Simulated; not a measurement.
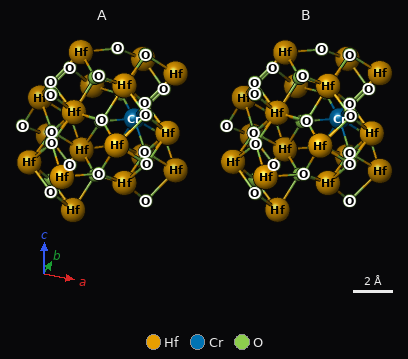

Two geometries of a defect cell of composition Hf31CrO64, drawn at one scale. One is the start of a relaxation, the other its converged end. Style: ball-and-stick. Shown: the atoms within 5.0 Å of the atom that moves most (axes of the cell of the calculation (origin shifted)), slightly off an axis.

Computed with DFT, PBEsol, PAW, plane waves. (plane-wave cutoff 420 eV; k-point mesh 1 × 1 × 1; mesh shifted by (0.25, 0.25, 0.25); no spin polarisation; atoms relaxed in a fixed cell; force threshold 0.03 eV/Å; at most 80 steps)

### Which one is relaxed?

Structure A is the relaxed one. An O atom moves most: 0.15 Å roughly along [3 1 0]. By element the largest moves are O 0.15 Å, Cr 0.09 Å, Hf 0.07 Å. The cell doesn't change. Among the contacts that change: Cr–O 2.148 → 1.942 Å, Cr–O 2.075 → 1.887 Å, Cr–O 2.037 → 1.886 Å, Hf–O 2.059 → 2.168 Å. Among the angles between lasting bonds that change: Hf–O–Hf 147.5° → 141.0°, Hf–O–Cr 147.0° → 151.4°, Hf–O–Hf 106.0° → 101.7°. The energy falls by 1.546 eV per cell of the calculation in 6 geometry steps. Largest force component: 1.5 eV/Å at the start, 0.0036 eV/Å at the end.

Limits of the set-up: an element that often carries a moment was run without spin polarisation.

The PBEsol relaxation behind this (96 atoms in its input) needed 9.8 s of wall time on one NVIDIA GB200 GPU, with 8 threads of Arm Neoverse V2. Command: `dft run in.yaml --threads 8 --pin off --max-ram 118750MiB --runs-dir r --events-out ev --progress --plain --backend cuda --devices 0, --max-vram 170GiB`. The host was shared with other jobs. The program was a development build.
